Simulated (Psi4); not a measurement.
# Excited-state calculation, with input and output: NH3

NH3, computed with TDA (wB97X)/cc-pVTZ, RKS (Psi4 1.11).

The geometry comes from this level: GFN2-xTB.

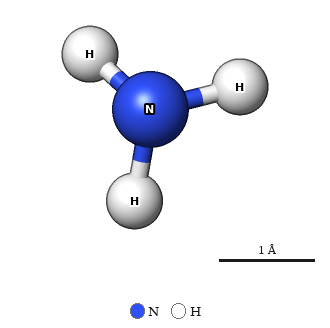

Fig. 1: The input geometry (ball-and-stick view, seen on its broad side). Bond lengths as drawn: H–N 1.01 Å.

### The input (run.py)
```python
import psi4

psi4.set_memory('1600 MB')
psi4.set_num_threads(1)
psi4.core.set_output_file('psi4.out', False)

geom = psi4.geometry("""
0 1
N     -0.12880373     0.45888219     0.20420381
H      0.92961297    -0.56780601     1.42368187
H     -1.68556011    -0.56808947    -0.22364909
H      0.88475087     0.67699438    -1.40423659
units au
symmetry c1
""")

options = {'basis': 'cc-pVTZ', 'puream': True, 'scf_type': 'pk', 'dft_radial_points': 35, 'dft_spherical_points': 110, 'save_jk': True}
psi4.set_options(options)

from psi4.driver.procrouting.response.scf_response import tdscf_excitations
e_tot, wfn = psi4.energy('wb97x', return_wfn=True)
states = tdscf_excitations(wfn, states=4, tda=True)
for k, s in enumerate(states, 1):
    print(f"root {k}: {s['EXCITATION ENERGY'] * 27.211386:.4f} eV  f = {s['OSCILLATOR STRENGTH (LEN)']:.4f}  {s['SYMMETRY']}")
print(f'wb97x energy: {e_tot:.10f} Eh')
```

Run on 1 thread of AMD EPYC (Zen 3), 64 GiB of memory available, shared host.

Command:
```bash
python run.py
```

### Output
```
=> Loading Basis Set <=

    Name: CC-PVTZ
    Role: ORBITAL
    Keyword: BASIS

         ---------------------------------------------------------
                                   SCF
                              RKS Reference
                        1 Threads,   1525 MiB Core
         ---------------------------------------------------------

  ==> Geometry <==

    Molecular point group: c1
    Full point group: C1

    Geometry (in Bohr), charge = 0, multiplicity = 1:

       Center              X                  Y                   Z               Mass
    ------------   -----------------  -----------------  -----------------  -----------------
         N           -0.030496284965     0.108648609809     0.048348425784    14.003074004430
         H            1.027920415035    -0.918039590191     1.267826485784     1.007825032230
         H           -1.587252664965    -0.918323050191    -0.379504474216     1.007825032230
         H            0.983058315035     0.326760799809    -1.560091974216     1.007825032230

  Running in c1 symmetry.

  Rotational constants: A =     10.03322  B =     10.02916  C =      6.25425 [cm^-1]
  Rotational constants: A = 300788.25433  B = 300666.54205  C = 187497.68160 [MHz]
  Nuclear repulsion =   11.945306882314719

  Charge       = 0
  Multiplicity = 1
  Electrons    = 10
  Nalpha       = 5
  Nbeta        = 5

  ==> Algorithm <==

  SCF Algorithm Type is PK.
  DIIS enabled.
  MOM disabled.
  Fractional occupation disabled.
  Guess Type is SAD.
  Energy threshold   = 1.00e-06
  Density threshold  = 1.00e-06
  Integral threshold = 1.00e-12

  ==> Primary Basis <==

  Basis Set: CC-PVTZ
    Blend: CC-PVTZ
    Number of shells: 28
    Number of basis functions: 72
    Number of Cartesian functions: 80
    Spherical Harmonics?: true
    Max angular momentum: 3

  ==> DFT Potential <==

   => LibXC <=

    Version 7.1.2

   => Composite Functional: WB97X <=

    wB97X Hyb-GGA Exchange-Correlation Functional

    Deriv               =              1
    GGA                 =           TRUE
    Meta                =          FALSE

    Exchange Hybrid     =           TRUE
    MP2 Hybrid          =          FALSE

   => Exchange-Correlation Functionals <=

    1.0000   wB97X range-separated functional

   => Exact (HF) Exchange <=

    0.8423            HF,LR [omega = 0.3000]
    0.1577               HF

   => LibXC Density Thresholds  <==

    XC_HYB_GGA_XC_WB97X:  1.00E-14

   => Molecular Quadrature <=

    Radial Scheme          =       TREUTLER
    Pruning Scheme         =           NONE
    Nuclear Scheme         =       TREUTLER

    Blocking Scheme        =         OCTREE
    BS radius alpha        =              1
    Pruning alpha          =              1
    Radial Points          =             35
    Spherical Points       =            110
    Total Points           =          15260
    Total Blocks           =            157
    Max Points             =            255
    Max Functions          =             72
    Weights Tolerance      =       1.00E-15

  ==> Integral Setup <==

  Using in-core PK algorithm.
   Calculation information:
      Number of atoms:                   4
      Number of AO shells:              28
      Number of primitives:             50
      Number of atomic orbitals:        80
      Number of basis functions:        72

      Integral cutoff                 1.00e-12
      Number of threads:                 1

  Performing in-core PK
  Using 10363518 doubles for integral storage.
  We computed 82621 shell quartets total.
  Whereas there are 82621 unique shell quartets.

  Computing range-separated integrals for PK
  We computed 82621 wK shell quartets total.
  Whereas there are 82621 wK unique shell quartets.

  ==> DiskJK: Disk-Based J/K Matrices <==

    J tasked:                  Yes
    K tasked:                  Yes
    wK tasked:                 Yes
    Omega:               3.000E-01
    Memory [MiB]:             1111
    Schwarz Cutoff:          1E-12

  Cached 100.0% of DFT collocation blocks in 0.032 [GiB].

  Minimum eigenvalue in the overlap matrix is 1.7967120340E-03.
  Reciprocal condition number of the overlap matrix is 2.9650704371E-04.
    Using symmetric orthogonalization.

  ==> Pre-Iterations <==

  SCF Guess: Superposition of Atomic Densities via on-the-fly atomic UHF (no occupation information).

   -------------------------
    Irrep   Nso     Nmo
   -------------------------
     A         72      72
   -------------------------
    Total      72      72
   -------------------------

  ==> Iterations <==

                        Total Energy        Delta E     RMS |[F,P]|

   @RKS iter SAD:   -56.07518397251609   -5.60752e+01   0.00000e+00
   @RKS iter   1:   -56.40703834412955   -3.31854e-01   8.66881e-03 ADIIS/DIIS
   @RKS iter   2:   -56.44439708027884   -3.73587e-02   7.62791e-03 ADIIS/DIIS
   @RKS iter   3:   -56.56292965009810   -1.18533e-01   2.38086e-04 ADIIS/DIIS
   @RKS iter   4:   -56.56320239486845   -2.72745e-04   6.82261e-05 DIIS
   @RKS iter   5:   -56.56322127054688   -1.88757e-05   9.67147e-06 DIIS
   @RKS iter   6:   -56.56322204641461   -7.75868e-07   3.46897e-06 DIIS
   @RKS iter   7:   -56.56322217990983   -1.33495e-07   8.07637e-07 DIIS
  Energy and wave function converged.

  ==> Post-Iterations <==

   Electrons on quadrature grid:
      Ntotal   =   10.0003231331 ; deviation = 3.231e-04

    Orbital Energies [Eh]
    ---------------------

    Doubly Occupied:

       1A    -14.362653     2A     -0.972534     3A     -0.566750
       4A     -0.566637     5A     -0.368114

    Virtual:

       6A      0.124673     7A      0.205829     8A      0.205832
       9A      0.422782    10A      0.422857    11A      0.530048
      12A      0.552635    13A      0.632052    14A      0.632064
      15A      0.676799    16A      0.676905    17A      0.707569
      18A      1.032871    19A      1.064263    20A      1.127144
      21A      1.127297    22A      1.332659    23A      1.332797
      24A      1.450064    25A      1.629100    26A      1.629271
      27A      1.665505    28A      1.665563    29A      1.754912
      30A      2.395389    31A      2.395451    32A      2.448390
      33A      3.145700    34A      3.246723    35A      3.266852
      36A      3.267125    37A      3.322447    38A      3.327001
      39A      3.327115    40A      3.496984    41A      3.577014
      42A      3.577201    43A      3.596758    44A      3.596909
      45A      3.768391    46A      3.768603    47A      3.803601
      48A      3.920987    49A      4.032381    50A      4.032523
      51A      4.184728    52A      4.185127    53A      4.324494
      54A      4.324726    55A      4.375405    56A      4.409768
      57A      4.740959    58A      4.944150    59A      4.944539
      60A      5.086728    61A      5.465122    62A      5.465474
      63A      5.629456    64A      5.851480    65A      5.851979
      66A      5.978934    67A      6.039775    68A      6.040199
      69A      6.098460    70A      6.907905    71A      6.908228
      72A     13.414320

    Final Occupation by Irrep:
              A
    DOCC [     5 ]
    NA   [     5 ]
    NB   [     5 ]

  @RKS Final Energy:   -56.56322217990983

   => Energetics <=

    Nuclear Repulsion Energy =             11.9453068823147195
    One-Electron Energy =                 -99.7327264821940389
    Two-Electron Energy =                  36.7162140689528229
    DFT Exchange-Correlation Energy =      -5.4920166489833395
    Empirical Dispersion Energy =           0.0000000000000000
    VV10 Nonlocal Energy =                  0.0000000000000000
    Total Energy =                        -56.5632221799098289

Computation Completed

Properties will be evaluated at   0.000000,   0.000000,   0.000000 [a0]

Properties computed using the SCF density matrix

 Multipole Moments:

 ------------------------------------------------------------------------------------
     Multipole            Electronic (a.u.)      Nuclear  (a.u.)        Total (a.u.)
 ------------------------------------------------------------------------------------

 L = 1.  Multiply by 2.5417464519 to convert [e a0] to [Debye]
 Dipole X            :         -0.0579696            0.2102521            0.1522825
 Dipole Y            :          0.2062580           -0.7490616           -0.5428035
 Dipole Z            :          0.0918882           -0.3333310           -0.2414427
 Magnitude           :                                                    0.6132864

 ------------------------------------------------------------------------------------

	total time  =          2 seconds =       0.03 minutes

******************************************************************************************
**********                               WARNING                                **********
**********       The names of excited state variables changed between 1.5       **********
**********     and 1.6. For a quick solution, remove the symmetry specifier     **********
**********   from the variable name. For full details, see 'Notes on Psivars'   **********
**********                        in the documentation.                         **********
******************************************************************************************

         ---------------------------------------------------------
                         TDSCF excitation energies
         ---------------------------------------------------------

  ==> Options <==

     Residual threshold  : 1.0000e-04
     Initial guess       : denominators
     Reference           : RHF
     Solver type         : TDA (Davidson)

  ==> Requested Excitations <==

      4 singlet states with A symmetry

  ==> Seeking the lowest 4 singlet states with A symmetry

                         Generalized Davidson Solver

  ==> Options <==

    Max number of iterations        = 60
    Eigenvector tolerance           = 1.0000e-04
    Max number of expansion vectors = 800

  => Iterations <=
                           Max[D[value]]     Max[|R|]   # vectors
  DavidsonSolver iter   1:   4.65959e-01  6.25265e-02     16
  DavidsonSolver iter   2:   5.02300e-03  2.00736e-02     20
  DavidsonSolver iter   3:   2.33039e-04  2.65802e-03     24
  DavidsonSolver iter   4:   4.39100e-06  1.64905e-03     28
  DavidsonSolver iter   5:   1.90427e-05  6.00554e-03     32
  DavidsonSolver iter   6:   1.68892e-05  1.25113e-03     33
  DavidsonSolver iter   7:   5.44353e-07  1.93096e-04     34
  DavidsonSolver iter   8:   1.33838e-08  4.14017e-05     35      Converged

******************************************************************************************
**********                               WARNING                                **********
**********  Length-gauge rotatory strengths are **NOT** gauge-origin invariant  **********
******************************************************************************************

                                    Excitation Energy         Total Energy        Oscillator Strength             Rotatory Strength
     #   Sym: GS->ES (Trans)        au              eV              au          au (length)    au (velocity)    au (length)    au (velocity)
    ---- -------------------- --------------- --------------- --------------- --------------- --------------- --------------- ---------------
     1        A->A (1 A)       0.26531         7.21957        -56.29791        0.0563          0.1150          0.0000          0.0000
     2        A->A (1 A)       0.34783         9.46497        -56.21539        0.0238          0.0082          0.0000          0.0000
     3        A->A (1 A)       0.34785         9.46549        -56.21537        0.0238          0.0082         -0.0000         -0.0000
     4        A->A (1 A)       0.46334         12.60822       -56.09988        0.2155          0.2012          0.0000          0.0000

Contributing excitations
Only contributions with abs(coeff) > 1.00e-01 will be printed:

Excited State    1 (1 A):   0.26531 au   171.73 nm f = 0.0563
  Sums of squares: Xssq =  1.000000e+00
      5a  ->   6a    -0.996854 (99.372%)

Excited State    2 (1 A):   0.34783 au   130.99 nm f = 0.0238
  Sums of squares: Xssq =  1.000000e+00
      5a  ->   7a     0.986699 (97.357%)
      5a  ->   8a     0.108941 ( 1.187%)

Excited State    3 (1 A):   0.34785 au   130.99 nm f = 0.0238
  Sums of squares: Xssq =  1.000000e+00
      5a  ->   7a    -0.108940 ( 1.187%)
      5a  ->   8a     0.986706 (97.359%)

Excited State    4 (1 A):   0.46334 au   98.34 nm f = 0.2155
  Sums of squares: Xssq =  1.000000e+00
      4a  ->   6a     0.993088 (98.622%)

******************************************************************************************
**********                               WARNING                                **********
**********       The names of excited state variables changed between 1.5       **********
**********     and 1.6. For a quick solution, remove the symmetry specifier     **********
**********   from the variable name. For full details, see 'Notes on Psivars'   **********
**********                        in the documentation.                         **********
******************************************************************************************
```

### Standard output
```
root 1: 7.2196 eV  f = 0.0563  A
root 2: 9.4650 eV  f = 0.0238  A
root 3: 9.4655 eV  f = 0.0238  A
root 4: 12.6082 eV  f = 0.2155  A
wb97x energy: -56.5632221799 Eh
```

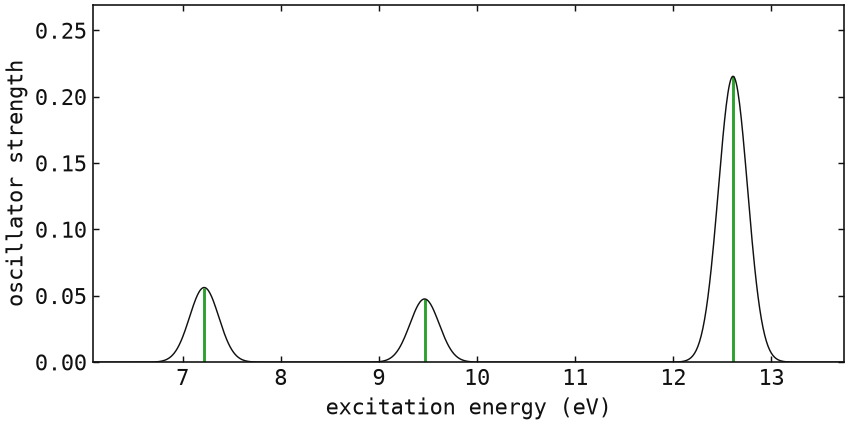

Fig. 2: Computed excitations as sticks (degenerate states added up, dark ones marked on the axis), with a Gaussian envelope of 0.35 eV full width at half maximum, scaled to the tallest. Of the 4 states the lowest lies at 7.22 eV (f = 0.056); the strongest line is at 12.61 eV, or 98 nm (f = 0.215).

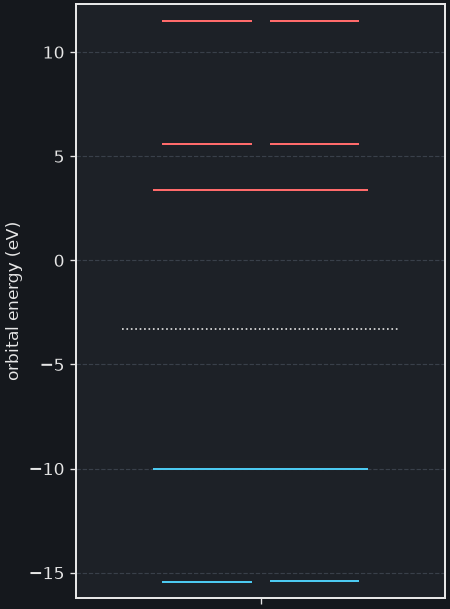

Fig. 3: Orbital energies near the frontier; the dotted line parts filled from empty levels, and levels within 0.02 eV of each other stand side by side. Highest filled −10.02 eV, lowest empty 3.39 eV, 13.41 eV apart.

### Results in brief

- outcome: converged
- total energy: −56.563222 hartree
- basis functions: 72
- HOMO: −10.02 eV
- LUMO: 3.39 eV
- dipole moment: 1.56 D
- lowest excitation: 7.22 eV
- wall time: 7.5 s
- peak memory: 0.33 GiB
